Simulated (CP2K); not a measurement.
# C2H7B (BMe2H): levels of theory compared

Wanted: a comparison of 3 runs (GFN2-xTB, PM6, GFN0-xTB) of C2H7B (BMe2H). 

The calculation is run with CP2K 2026.2.

3 further runs of the same task are left out: 3 set aside as unsound or not needed.

**1. The structure to begin with**

C2H7B: 10 atoms, total charge 0, spin state singlet. As SMILES, `[H]B(C)C`. The coordinates come from a GFN2-xTB relaxation.

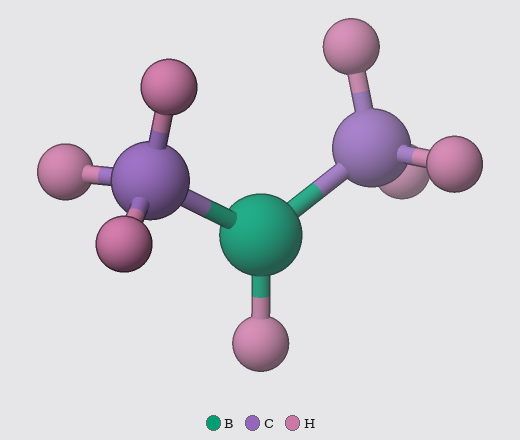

Viewed from a chosen angle; boron teal, carbon purple, hydrogen pink.

**2. Energy and gradient at GFN2-xTB (run 1)**

molecule.inp

```
&FORCE_EVAL
    METHOD Quickstep
    &DFT
        &QS
            METHOD XTB
            EPS_DEFAULT 1.0E-10
            &XTB
                GFN_TYPE TBLITE
                &TBLITE
                    METHOD GFN2
                &END TBLITE
                CHECK_ATOMIC_CHARGES F
            &END XTB
        &END QS
        &POISSON
            PERIODIC NONE
            POISSON_SOLVER ANALYTIC
        &END POISSON
        &SCF
            SCF_GUESS ATOMIC
            EPS_SCF 1.0E-09
            MAX_SCF 150
            ADDED_MOS 4
            MAX_DIIS 8
            &DIAGONALIZATION
                ALGORITHM STANDARD
            &END DIAGONALIZATION
            &MIXING
                METHOD DIRECT_P_MIXING
                ALPHA 0.4
            &END MIXING
            &SMEAR ON
                METHOD FERMI_DIRAC
                ELECTRONIC_TEMPERATURE [K] 300
            &END SMEAR
        &END SCF
        &PRINT
            &MOMENTS
                PERIODIC F
                REFERENCE COM
                MAX_MOMENT 1
            &END MOMENTS
            &MO ON
                ENERGIES T
                OCCUPATION_NUMBERS T
                NDIGITS 6
                &EACH
                    QS_SCF 0
                &END EACH
                ADD_LAST NUMERIC
            &END MO
            &HIRSHFELD OFF
            &END HIRSHFELD
        &END PRINT
    &END DFT
    &SUBSYS
        &CELL
            ABC 15.7 15.2 14.1
            PERIODIC NONE
        &END CELL
        &COORD
            B     -0.306380    -0.523210    -0.020370
            C      1.263900    -0.555560     0.020640
            H      1.571700    -0.786450     1.041970
            H      1.738070     0.386400    -0.244630
            H      1.690150    -1.340550    -0.600770
            C     -1.098750     0.833630    -0.013960
            H     -1.474930     1.016690    -1.021850
            H     -0.503240     1.699810     0.264060
            H     -1.978110     0.803680     0.626800
            H     -0.902410    -1.534430    -0.051890
        &END COORD
        &TOPOLOGY
            &CENTER_COORDINATES
            &END CENTER_COORDINATES
        &END TOPOLOGY
    &END SUBSYS
    &PRINT
        &FORCES ON
        &END FORCES
    &END PRINT
&END FORCE_EVAL

&GLOBAL
    PROJECT molecule
    RUN_TYPE ENERGY_FORCE
    PRINT_LEVEL HIGH
&END GLOBAL
```

Run with:

```bash
$ OMP_NUM_THREADS=1 cp2k.psmp -i molecule.inp > molecule.out 2>&1
```

Standard output:

```text
CP2K| version string:                                       CP2K version 2026.2
[...]
 GLOBAL| Method name                                                        CP2K
[...]
 GLOBAL| Run type                                                   ENERGY_FORCE
[...]
                             - Atoms:                                         10
[...]
                             - Spherical basis functions:                     19
[...]
 Number of electrons:                                                         18
[...]
  *** SCF run converged in    17 steps ***
[...]
  Fermi energy:                                                -0.26253106074703
[...]
 TB_DIPOLE| Moment [Debye]          0.07890482       0.14096962       0.01296832
 TB_DIPOLE| Derivative [a.u.]       0.00000000       0.00000000       0.00000000
[...]
 ENERGY| Total FORCE_EVAL ( QS ) energy [hartree]             -9.065022244843012
 FORCES| Atomic forces [hartree/bohr]
 FORCES|   Atom     x               y               z               |f|
 FORCES|      1 -2.36787699E-05 -1.49447300E-05  6.38428800E-05   6.97132873E-05
 FORCES|      2 -6.10663226E-06  4.19294705E-05  1.34508662E-05   4.44555650E-05
 FORCES|      3 -2.25870122E-05 -2.33064961E-05  8.36739711E-05   8.97479767E-05
 FORCES|      4 -4.23788368E-06  7.19753665E-05 -8.22257412E-06   7.25673740E-05
 FORCES|      5 -1.37046697E-05 -6.73801038E-05 -1.00139345E-04   1.21473391E-04
 FORCES|      6  3.49471342E-05  4.57261932E-06 -3.38693299E-05   4.88809016E-05
 FORCES|      7 -1.67344416E-05 -1.26846425E-05 -4.28882783E-05   4.77529696E-05
 FORCES|      8  6.67460626E-05  8.38075550E-05  1.02729619E-05   1.07630279E-04
 FORCES|      9 -2.50034890E-05 -5.61689118E-05  2.23733108E-05   6.54269528E-05
 FORCES|     10  1.03597015E-05 -2.78001271E-05 -8.49446306E-06   3.08597859E-05
 FORCES| Sum    -4.39847269E-17  3.25125126E-17  2.11199195E-17
 FORCES| Total atomic force                                       5.86325053E-17
 *** WARNING in force_env_methods.F:472 :: To print the stress tensor ***
 *** switch on the virial evaluation with the keyword: STRESS_TENSOR  ***
[...]
```

It took 0.32 s on 1 thread of Arm Neoverse V1, shared host.

**3. Energy and forces at PM6 (run 2)**

molecule.inp

```
&FORCE_EVAL
 METHOD QUICKSTEP
 &DFT
  CHARGE 0
  MULTIPLICITY 1
  &QS
   METHOD PM6
   EPS_DEFAULT 1.0E-10
   &SE
    &COULOMB
     CUTOFF [angstrom] 50
     RC_RANGE [angstrom] 0
    &END COULOMB
    &EXCHANGE
     CUTOFF [angstrom] 50
     RC_RANGE [angstrom] 0
    &END EXCHANGE
   &END SE
  &END QS
  &POISSON
   PERIODIC NONE
   POISSON_SOLVER ANALYTIC
  &END POISSON
  &SCF
   SCF_GUESS ATOMIC
   EPS_SCF 1.0E-06
   MAX_SCF 100
   ADDED_MOS 2
   MAX_DIIS 12
   &DIAGONALIZATION
    ALGORITHM STANDARD
   &END DIAGONALIZATION
   &MIXING
    METHOD DIRECT_P_MIXING
    ALPHA 0.4
   &END MIXING
  &END SCF
  &PRINT
   &MOMENTS
    PERIODIC F
    REFERENCE COM
    MAX_MOMENT 1
   &END MOMENTS
   &MO ON
    ENERGIES T
    OCCUPATION_NUMBERS T
    NDIGITS 6
    &EACH
     QS_SCF 0
    &END EACH
    ADD_LAST NUMERIC
   &END MO
   &HIRSHFELD OFF
   &END HIRSHFELD
  &END PRINT
 &END DFT
 &SUBSYS
  &CELL
   ABC [angstrom] 13.7 13.2 12.1
   PERIODIC NONE
  &END CELL
  &COORD
   UNIT bohr
   B     -0.5789743    -0.9887236    -0.0384937
   C      2.3884248    -1.0498562     0.0390039
   H      2.9700826    -1.4861751     1.9690379
   H      3.2844763     0.7301902    -0.4622837
   H      3.1939206    -2.5332724    -1.1352908
   C     -2.0763366     1.5753324    -0.0263806
   H     -2.7872138     1.9212657    -1.9310166
   H     -0.9509858     3.2121754     0.4990011
   H     -3.7380861     1.5187351     1.1844803
   H     -1.7053078    -2.8996525    -0.0980579
  &END COORD
  &TOPOLOGY
   &CENTER_COORDINATES
   &END CENTER_COORDINATES
  &END TOPOLOGY
 &END SUBSYS
 &PRINT
  &FORCES ON
  &END FORCES
 &END PRINT
&END FORCE_EVAL

&GLOBAL
 PROJECT molecule
 RUN_TYPE ENERGY_FORCE
 PRINT_LEVEL MEDIUM
&END GLOBAL
```

Run with:

```bash
$ OMP_NUM_THREADS=1 cp2k.psmp -i molecule.inp -o molecule.out
```

Standard output:

```text
CP2K| version string:                                       CP2K version 2026.2
[...]
 GLOBAL| Method name                                                        CP2K
[...]
 GLOBAL| Run type                                                   ENERGY_FORCE
[...]
                             - Atoms:                                         10
[...]
                             - Spherical basis functions:                     19
[...]
 Number of electrons:                                                         18
[...]
     1 P_Mix/Diag. 0.40E+00    0.0     0.77720237        -9.0461610469 -9.05E+00
[...]
    21 DIIS/Diag.  0.15E-06    0.0     0.00000053       -14.5345684282 -3.46E-12
  *** SCF run converged in    21 steps ***
  Core-core repulsion energy [eV]:                            887.48426170646246
  Core Hamiltonian energy [eV]:                              -618.16907722697022
  Two-electron integral energy [eV]:                        -1329.64181033518003
  Electronic energy [eV]:                                   -1282.98998239456023
  Total energy [eV]:                                         -395.50572068809777
  Atomic reference energy [eV]:                               395.18953551224104
  Heat of formation [kcal/mol]:                                -7.29140394927785
[...]
 SE_DIPOLE| Moment [Debye]         -0.10926663      -0.20425898      -0.02532706
 SE_DIPOLE| Derivative [a.u.]       0.00000000       0.00000000       0.00000000
 ENERGY| Total FORCE_EVAL ( QS ) energy [hartree]            -14.534568428162245
 FORCES| Atomic forces [hartree/bohr]
 FORCES|   Atom     x               y               z               |f|
 FORCES|      1  3.05191315E-03  5.21189272E-03  2.84324866E-04   6.04639068E-03
 FORCES|      2  2.21055310E-03  1.68745216E-03  8.59968791E-04   2.91094248E-03
 FORCES|      3 -1.85634508E-03 -2.51646872E-04  3.28113481E-03   3.77825208E-03
 FORCES|      4 -1.50933145E-03  1.70332929E-03 -1.35797070E-03   2.65018801E-03
 FORCES|      5 -2.53273102E-03 -1.09090566E-03 -2.45994979E-03   3.69542346E-03
 FORCES|      6  3.65060286E-04  2.80172866E-03 -6.92071854E-04   2.90893725E-03
 FORCES|      7  7.04265573E-04 -1.65462721E-03 -3.26281372E-03   3.72555158E-03
 FORCES|      8  2.22730958E-03 -4.75048345E-04  1.20786858E-03   2.57789166E-03
 FORCES|      9  2.87599838E-04 -2.78160679E-03  2.35793863E-03   3.65785792E-03
 FORCES|     10 -2.94829399E-03 -5.15056795E-03 -2.18429619E-04   5.93872874E-03
 FORCES| Sum    -4.57966998E-16 -2.49800181E-16 -3.90312782E-17
 FORCES| Total atomic force                                       5.23122683E-16
[...]
```

Wall time 0.28 s (1 thread of Arm Neoverse V1, shared host).

**4. The energy at GFN0-xTB (run 3)**

job.inp

```
&GLOBAL
  PROJECT_NAME job
  RUN_TYPE ENERGY
  PRINT_LEVEL MEDIUM
&END GLOBAL

&FORCE_EVAL
  METHOD QUICKSTEP
  &DFT
    &QS
      METHOD XTB
      EPS_DEFAULT 1.0E-10
      &XTB
        GFN_TYPE 0
        CHECK_ATOMIC_CHARGES F
      &END XTB
    &END QS
    &POISSON
      PERIODIC NONE
      POISSON_SOLVER ANALYTIC
    &END POISSON
    &SCF
      SCF_GUESS ATOMIC
      EPS_SCF 1.0E-06
      MAX_SCF 150
      ADDED_MOS 2
      &DIAGONALIZATION
        ALGORITHM STANDARD
      &END DIAGONALIZATION
      &MIXING
        METHOD DIRECT_P_MIXING
        ALPHA 0.4
      &END MIXING
    &END SCF
    &PRINT
      &MOMENTS
        PERIODIC F
        REFERENCE COM
        MAX_MOMENT 1
      &END MOMENTS
      &MO ON
        ENERGIES T
        OCCUPATION_NUMBERS T
        NDIGITS 6
        &EACH
          QS_SCF 0
        &END EACH
        ADD_LAST NUMERIC
      &END MO
      &HIRSHFELD OFF
      &END HIRSHFELD
    &END PRINT
  &END DFT
  &SUBSYS
    &CELL
      ABC 13.7 13.2 12.1
      PERIODIC NONE
    &END CELL
    &COORD
      B      6.663640     5.994100     6.019570
      C      8.233920     5.961750     6.060580
      H      8.541720     5.730860     7.081910
      H      8.708090     6.903710     5.795310
      H      8.660170     5.176760     5.439170
      C      5.871270     7.350940     6.025980
      H      5.495090     7.534000     5.018090
      H      6.466780     8.217120     6.304000
      H      4.991910     7.320990     6.666740
      H      6.067610     4.982880     5.988050
    &END COORD
  &END SUBSYS
&END FORCE_EVAL
```

Run with:

```bash
$ OMP_NUM_THREADS=1 cp2k.psmp job.inp > job.out
```

Standard output:

```text
CP2K| version string:                                       CP2K version 2026.2
[...]
 GLOBAL| Method name                                                        CP2K
[...]
 GLOBAL| Run type                                                         ENERGY
[...]
                             - Atoms:                                         10
[...]
                             - Spherical basis functions:                     26
[...]
 Number of electrons:                                                         18
[...]
 TB_DIPOLE| Moment [Debye]         -0.15416557      -0.26330176      -0.01117686
 TB_DIPOLE| Derivative [a.u.]       0.00000000       0.00000000       0.00000000
[...]
 ENERGY| Total FORCE_EVAL ( QS ) energy [hartree]             -9.475493385665036
[...]
```

Run time: 0.26 s. Hardware: 1 thread of Arm Neoverse V1, shared host.

**5. All runs side by side**

| run | level | SCF convergence threshold | iteration cap | energy (Eh) | dipole moment (D) | HOMO energy (eV) | LUMO energy (eV) | wall time |
| --- | --- | --- | --- | --- | --- | --- | --- | --- |
| 1 | GFN2-xTB | 1e-09 | 150 | -9.065022 | 0.16 | -11.05 | -6.25 | 0.32 s |
| 2 | PM6 | 1e-06 | 100 | -14.534568 | 0.23 | -10.67 | 0.71 | 0.28 s |
| 3 | GFN0-xTB | 1e-06 | 150 | -9.475493 | 0.31 | -12.31 | -6.66 | 0.26 s |

**6. What came out**

| quantity | value |
| --- | --- |
| run 3: total energy | -9.47549 Eh |
| run 3: dipole moment (from atomic charges alone) | 0.31 D |
| run 3: HOMO energy | -12.31 eV |
| run 3: LUMO energy | -6.66 eV |
| run 3: HOMO–LUMO gap | 5.64 eV |
| run 3: dispersion energy | -4.20 kJ/mol |

In words: The dipole moment (its size) runs from 0.16 D (GFN2-xTB) to 0.31 D (GFN0-xTB). The two dipoles point in opposite directions. Some of these are taken from atomic charges alone. The HOMO–LUMO gap runs from 4.80 eV (GFN2-xTB) to 11.38 eV (PM6). Force-field and semi-empirical energies have zeros of their own, so their totals don't compare. All runs together took 0.86 s, the longest 0.32 s.
